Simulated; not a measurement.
# Run report: ThMn$_{2}$Si$_{2}$, single-point calculation

System: ThMn$_{2}$Si$_{2}$ (I4/mmm, 5 atoms in the cell).
Method: DFT, PBE, plane waves, PAW, Ueff = 40 eV on Mn d, spin-polarised.

The structure was built on a prototype by a generator; it need not be a known phase. Some settings of this run were made unusual or wrong on purpose.

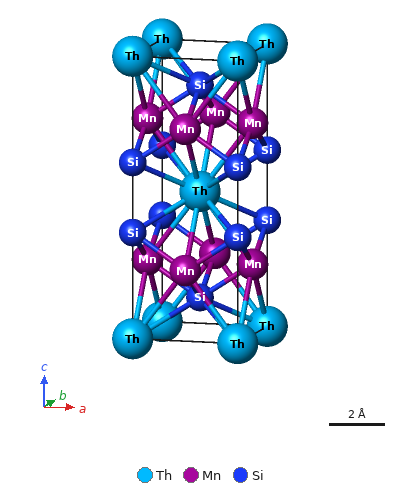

Fig. 1: The input geometry (ball-and-stick view of the cell 2 times as large as that of the calculation, set on its symmetry axes, seen slightly off an axis).

The input
```yaml
crystal:
  lattice:
    - [-2.006707901905, 2.006707901905, 5.266333460745]
    - [2.006707901905, -2.006707901905, 5.266333460745]
    - [2.006707901905, 2.006707901905, -5.266333460745]
  atoms:
    - { symbol: Th, position: [3.29864182996e-20, 3.29864182996e-20, 1.101430400945e-35] }
    - { symbol: Mn, position: [0.75, 0.25, 0.5], spin: 3.5 }
    - { symbol: Mn, position: [0.25, 0.75, 0.5], spin: 3.5 }
    - { symbol: Si, position: [0.3759161270154, 0.3759161270154, -5.16508866925e-35] }
    - { symbol: Si, position: [0.6240838729846, 0.6240838729846, -5.981004531199e-35] }
basis:
  ecutwfc: 420
  ecutrho_ratio: 4
kpoints:
  mp_grid: { grid: [8, 8, 8] }
hamiltonian:
  xc: pbe
  hubbard: { sites: [{ species: Mn, l: d, u_eff: 40.0 }] }
scf:
  occupations: { method: gaussian, width: 0.05 }
  max_iter: 80
output:
  forces: true
  stress: true
magnetization:
  spin_polarized: true
```

Machine: 8 threads of Arm Neoverse V2, 24 GiB of memory available, shared host.

Command:
```bash
dft run input.yaml --threads 8 --pin off --max-ram 12288MiB --backend cpu --events-out ev --progress --plain --runs-dir out
```

The program's output
```
basis.fft_grid_basis auto: the FFT boxes are laid along the combinations [[1, 0, 1], [0, 1, 1], [0, 0, 1]] of the cell's own vectors, 4.013, 4.013 and 5.982 Å long. The dense box has 27×27×40 points. Along the cell's own vectors, as sized, it would have 40×40×40, 2.19 times as many. Of the 16 symmetry operations that the crystal satisfies within crystal.symmetry.tolerance (time reversal apart; of a slab, those that keep its plane) the dense box along the cell's own vectors carries 16, and the one as laid loses 12 of those. basis.fft_grid_basis: typed keeps the cell's own vectors: state it where this run's energies or levels are differenced outside the engine with another run's, or held beside a run that keeps those vectors.
Th: projections on atomic orbitals take those of the free atom [Xe 4f14 5d10] 5f0 6s2 6p6 6d2 7s2, of charge +0.00 (hamiltonian.pseudopotentials.projection_atoms); the dataset's partial waves leave at most 9.8e-5 of an orbital's norm unspanned inside its sphere
Mn: projections on atomic orbitals take those of the free atom [Ne] 3s2 3p6 3d5 4s2, of charge +0.00 (hamiltonian.pseudopotentials.projection_atoms); the dataset's partial waves leave at most 9.0e-7 of an orbital's norm unspanned inside its sphere
Si: projections on atomic orbitals take those of the free atom [Ne] 3s2 3p2, of charge +0.00 (hamiltonian.pseudopotentials.projection_atoms); the dataset's partial waves leave at most 6.1e-8 of an orbital's norm unspanned inside its sphere
Engine: dft, aarch64-unknown-linux-gnu
Pseudopotentials: kind: paw
Pseudopotential: Th, paw, valence charge 12, recommended cutoff 420 eV (normal), Th.paw
Pseudopotential: Mn, paw, valence charge 15, recommended cutoff 420 eV (normal), Mn.paw
Pseudopotential: Si, paw, valence charge 4, recommended cutoff 420 eV (normal), Si.paw
Functional definition: PBE
  parameter kappa = 0.804
  parameter beta = 0.06672455060314922
  exchange = pbe_x(kappa = kappa, mu = beta*pi^2/3)
  correlation = pbe_c(beta = beta)
Crystal: 5 atoms, lattice volume = 84.827 Å³
Basis set: ecut = 420 eV, 1637 PW (Γ), FFT grids on a1+a3, a2+a3, a3, exchange–correlation on 54×54×80 points (8 copies of the dense FFT grid, shifted against one another)
Bands: 35, of which v1, the nominal top of the filled ones, is band 25 counted from 1 (24 counted from 0)
Symmetry: 16 space group operations
Space group: I4/mmm (ITA 139), of the structure as read, at distance tolerance 4.4e-5 Å
Magnetic group: BNS 139.531 (UNI 1191), of the structure as read, at distance tolerance 4.4e-5 Å
k-points: 59 of 512
Non-local potential: Th, projectors of the file, l = 0: 3, l = 1: 2, l = 2: 2, l = 3: 3
Non-local potential: Mn, projectors of the file, l = 0: 3, l = 1: 2, l = 2: 3, l = 3: 1
Non-local potential: Si, projectors of the file, l = 0: 2, l = 1: 2, l = 2: 2
PAW form: soft (Blöchl's): semilocal exchange-correlation on the pseudo side does not see the compensation charge
PAW one-centre angular grid: Th, 590 points (default); XC on 64 Gauss nodes
PAW one-centre angular grid: Mn, 590 points (default); XC on 64 Gauss nodes
PAW one-centre angular grid: Si, 110 points (default); XC on 64 Gauss nodes
Initial density: superposition of atomic densities (chi_scale 0.1, normalization cell)
Starting moments: Σ|m| = 7 μB on 2 of 5 sites
Initial wavefunctions: pseudopotential atomic-orbital guess
Functional: x = pbe(κ = 0.804, μ = 0.2195149727645171), c = pbe(β = 0.06672455060314922)
SCF iter   1: F=—  HF=-22284.094877 eV  |F-HF|=—  |Δ(HF+E_count)|=         —  Δρ=8.87e-2 (↑8.31e-2 ↓8.87e-2)  dr2=2.12e0  dr2_m=5.51e0  M=9.742 μB ∫|m|=10.033 μB  β_m=0.30  ethr=3.10e-3  ⟨swp⟩=8.0  Hψ=19593  notcnv=0  defer=3
Mixer restart at iter 1: flushing history
preconditioner: auto → Kerker (q_TF=auto, 2.498 Å⁻¹)  [metal: Δε(μ)=0.020 eV  Ē_g=14.238 eV  σ=0.050 eV  W_gap=0.22  n_scr=24 (ndim 8)  ℏωp=22.8 eV  f_vac=0.000  D(μ)=1.82/eV (n_scr^D=10)]
spin=Collinear: Kerker preconditioning applied to the charge; magnetization (m = ρ↑ − ρ↓) channel mixes plain (no charge-response kernel on spin).
SCF iter   2: F=—  HF=-22288.480435 eV  |F-HF|=—  |Δ(HF+E_count)|=    4.39e0  Δρ=6.33e-2 (↑6.12e-2 ↓6.33e-2)  dr2=1.26e0  dr2_m=2.88e0  M=9.776 μB ∫|m|=10.111 μB  β_m=0.65  ethr=3.10e-3  ⟨swp⟩=3.0  Hψ=7579  notcnv=0  defer=168
SCF iter   3: F=—  HF=-22292.896654 eV  |F-HF|=—  |Δ(HF+E_count)|=    4.42e0  Δρ=3.32e-3 (↑2.82e-3 ↓3.32e-3)  dr2=7.38e-2  dr2_m=2.49e-3  M=9.791 μB ∫|m|=10.334 μB  β_m=0.79  ethr=2.52e-3  ⟨swp⟩=4.7  Hψ=9846  notcnv=0  defer=168
SCF iter   4: F=—  HF=-22292.900955 eV  |F-HF|=—  |Δ(HF+E_count)|=         —  Δρ=1.59e-3 (↑1.49e-3 ↓1.59e-3)  dr2=1.90e-2  dr2_m=3.59e-4  M=9.786 μB ∫|m|=10.355 μB  β_m=0.79  ethr=1.48e-4  ⟨swp⟩=3.4  Hψ=8296  notcnv=0  defer=167
Mixer restart at iter 4: flushing history
SCF iter   5: F=—  HF=-22292.899760 eV  |F-HF|=—  |Δ(HF+E_count)|=   1.20e-3  Δρ=8.60e-4 (↑5.78e-4 ↓8.60e-4)  dr2=6.19e-3  dr2_m=3.52e-5  M=9.783 μB ∫|m|=10.364 μB  β_m=0.90  ethr=3.79e-5  ⟨swp⟩=2.2  Hψ=5435  notcnv=0  defer=167
SCF iter   6: F=—  HF=-22292.898720 eV  |F-HF|=—  |Δ(HF+E_count)|=   1.04e-3  Δρ=3.72e-4 (↑3.72e-4 ↓1.23e-4)  dr2=8.37e-5  dr2_m=2.52e-5  M=9.781 μB ∫|m|=10.375 μB  β_m=0.78  ethr=1.24e-5  ⟨swp⟩=2.7  Hψ=7144  notcnv=0  defer=167
SCF iter   7: F=—  HF=-22292.898679 eV  |F-HF|=—  |Δ(HF+E_count)|=   4.10e-5  Δρ=5.96e-5 (↑5.36e-5 ↓5.96e-5)  dr2=8.87e-6  dr2_m=3.45e-7  M=9.780 μB ∫|m|=10.376 μB  β_m=0.89  ethr=1.67e-7  ⟨swp⟩=2.9  Hψ=8136  notcnv=0  defer=166
SCF iter   8: F=—  HF=-22292.898727 eV  |F-HF|=—  |Δ(HF+E_count)|=   4.86e-5  Δρ=3.39e-5 (↑2.07e-5 ↓3.39e-5)  dr2=2.34e-6  dr2_m=1.28e-7  M=9.780 μB ∫|m|=10.375 μB  β_m=0.95  ethr=1.77e-8  ⟨swp⟩=2.9  Hψ=7060  notcnv=0  defer=166
SCF iter   9: F=—  HF=-22292.898730 eV  |F-HF|=—  |Δ(HF+E_count)|=   3.09e-6  Δρ=9.39e-6 (↑5.43e-6 ↓9.39e-6)  dr2=1.54e-7  dr2_m=1.13e-8  M=9.780 μB ∫|m|=10.375 μB  β_m=0.97  ethr=4.67e-9  ⟨swp⟩=2.6  Hψ=6714  notcnv=0  defer=166
SCF iter  10: F=-22292.898730 eV  HF=-22292.898730 eV  |F-HF|=1.23e-8  |Δ(HF+E_count)|=   7.94e-9  Δρ=2.01e-6 (↑1.43e-6 ↓2.01e-6)  dr2=1.72e-8  dr2_m=2.95e-10  M=9.780 μB ∫|m|=10.375 μB  ethr=2.00e-10  ⟨swp⟩=11.2  Hψ=25654  notcnv=0
SCF 1 converged in 10 iterations: F = -22292.898730 eV  dr2 = 1.72e-8
  greatest PAW one-centre occupation: 1.004 electrons in one spin orbital (limit 2), on the Mn atom at site 2 (counted from 0), in its partial waves of l = 1
```

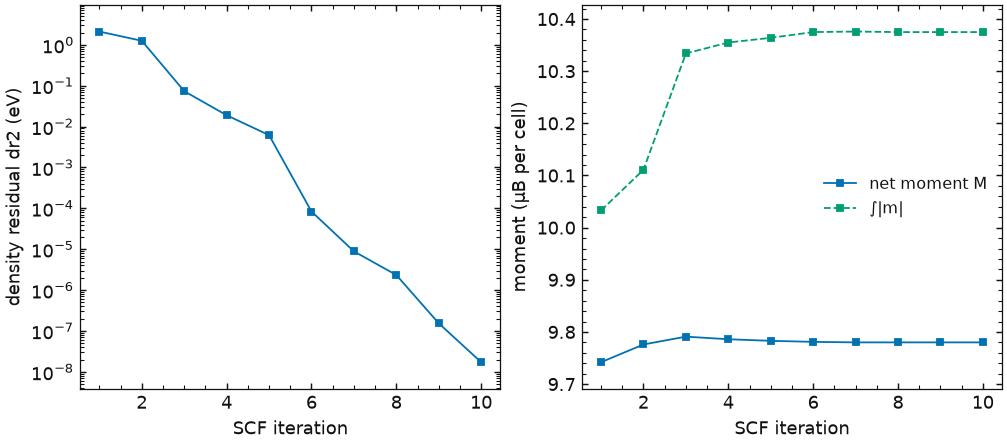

Fig. 2: Convergence of the self-consistent field: density residual dr2 and magnetic moment against the SCF iteration. The residual falls at every step. The net moment stays at 9.8 μB per cell.

```
WARN: an SCF from antiferromagnetic starting moments (0.00, -4.80, 4.80, 0.00, 0.00 Bohr magnetons, atom by atom) was not made, by what the run has read of turns of its moments that order reads lower: the deck asks for what bars it, or types moments that do (magnetization.spin_polarized, in the input reference, names some of the keys), or the run goes by scf.lower_state_search: light, the default, which as a rule tries one only behind a close that has lost an order of both signs, or on which an open d or half-filled 4f shell of a PAW file has lost a moment that was set nearer to Hund's than to what is left; or, under a Hubbard U, one that names an f shell that the input leaves bare beside given moments, or a larger moment for a shell of low spin that is given one. standard, with a start from the atoms, tries one behind each close (in a relaxation, ahead of its steps or at their end). To set out from that order, type those moments (crystal.atoms[].spin; where shells were raised to Hund's moment, beside crystal.symmetry.detect: false) under scf.lower_state_search: light. The bands of the close that named these starting moments, or of the one ahead of a search that led to it (under cold or Methfessel-Paxton smearing those of the Gaussian ahead of it) read a cost of -255.61 meV for the turn to them, carried on from a small turn (-255.61 by the pairs of d shells alone)
SCF converged after 10 iterations
Magnetization: 9.7802 μB (29.8901 up, 20.1099 down)
Absolute magnetization: 10.3794 μB (∫|ρ↑−ρ↓|, with the PAW one-centre terms)
Spin contamination: 0.2642 ħ² per cell (⟨S²⟩ above its minimum at these occupations)
Per-site moments (μB) at R_I (Å): [(-0.03414965784566486, 1.2888120030591521), (4.555300976487535, 0.9922121020037505), (4.555300976487535, 0.9922121020037505), (-0.07830059181821464, 0.9922121020037505), (-0.07830059181821475, 0.9922121020037505)]
Free energy (F): -22292.898730 eV
Harris-Foulkes:  -22292.898730 eV  (|F-HF|=1.23e-8)
Internal energy: -22292.897186 eV  (E = F + TS)
E sigma→0 (E₀):  -22292.897958 eV
Entropy (-TS):   -0.001545 eV (-0.309 meV/atom)
Fermi energy:    15.976105 eV
--- Per-component energies (eV) ---
  E_band       = -638.439889
  E_kinetic    = 916.099021
  E_local      = -5362.606530  (includes V_loc(G=0)·N_el)
  E_nonlocal   = 725.410452
  E_hartree    = 2251.903152
  E_xc         = -729.236556
  E_vxc        = -565.546562  (∫ρ·V_xc dr)
  E_hubbard    = 1.953199  (on-site DFT+U / exact-exchange correction)
  E_vhub       = -196.753884  (the Hubbard potential's part of the band-sum identity)
  E_paw        = -15684.569163  (= ΣΔE_a)
  E_vpaw       = -658.851447  (= ΣTr[D̂ρ^β])
  E_aug_tail   = -0.000007  (compensation charges beyond the density's cutoff)
  E_ewald      = -4411.850753
  E_smearing   = -0.001545  (= −TS)
  E_closure    = -0.000000  (closes the sum)
  Σ components = -22292.898730   (vs F -22292.898730, Δ=0.00e0)
--- Forces (eV/Å), atoms counted from 1 ---
  atom   1  Th     0.00000000    -0.00000000     0.00000000
  atom   2  Mn    -0.00000000     0.00000000     0.00000000
  atom   3  Mn     0.00000000    -0.00000000     0.00000000
  atom   4  Si     0.00000000    -0.00000000     6.05706027
  atom   5  Si     0.00000000     0.00000000    -6.05706027
  max |Σ_I F_I| component: 8.88e-16 eV/Å
--- Stress (GPa, compression-positive) ---
       48.901462      -0.000000       0.000000
       -0.000000      48.901462       0.000000
       -0.000000      -0.000000      47.193918
  P = ⅓ Tr σ = 48.3323 GPa (483.323 kbar)
Occupation matrices written to [file]
```

What the run reported

| quantity | value |
| --- | --- |
| outcome | converged |
| space group (tolerance 0.01 Å) | I4/mmm (139) |
| electrons treated | 50 |
| free energy | −22292.8987 eV |
| Fermi energy | 15.976 eV |
| net moment of the cell | 9.78 μB |
| integrated absolute moment | 10.38 μB |
| pressure | 48.33 GPa |
| largest force (length of the vector) | 6.057 eV/Å |
| wall time | 5 s (CPU time 34 s) |
| peak memory | 0.84 GiB |

The input was spoiled on purpose: an enormous or negative U (`hamiltonian.hubbard`). Such a U drives the occupations to unphysical values. The run converged all the same; its numbers are those of the faulty input and shouldn't be used. The electronic state found may not be the lowest one. The program warns: another magnetic order may lie lower.
